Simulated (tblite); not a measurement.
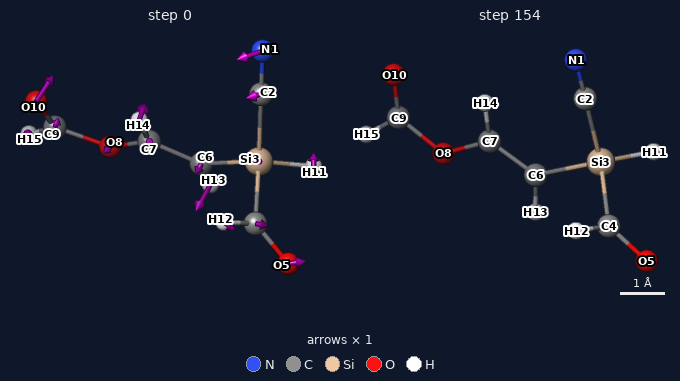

The structure of C5H5NO3Si before (left) and after (right) a relaxation, at one scale. The purple arrows give the displacements, at their true length.

A ball-and-stick model, seen at a tilt.

Theory: GFN2-xTB geometry optimisation, gas phase (tblite). 

**Summarise the run.**

The largest moves after the best rigid fit, 0.81 Å, are those of O10 and H13. Largest moves by element: H 0.81 Å, O 0.81 Å, N 0.70 Å, C 0.40 Å, Si 0.10 Å. Some distances before and after: Si3–C4 1.861 → 1.932 Å, Si3–C6 1.807 → 1.876 Å, C2–Si3 1.809 → 1.869 Å, C9–O10 1.251 → 1.191 Å. Among the angles between lasting bonds that change: O8–C9–H15 118.2° → 108.1°, O8–C7–H14 123.2° → 114.9°, C6–Si3–H11 106.5° → 114.3°. Among other motions, groups turn about Si3–C6 by about 35°. After 154 geometry steps the energy has fallen by 61.2 kJ/mol. Cost: 3.9 s on 1 thread of Intel(R) Xeon(R) Processor @ 2.50GHz (shared host).
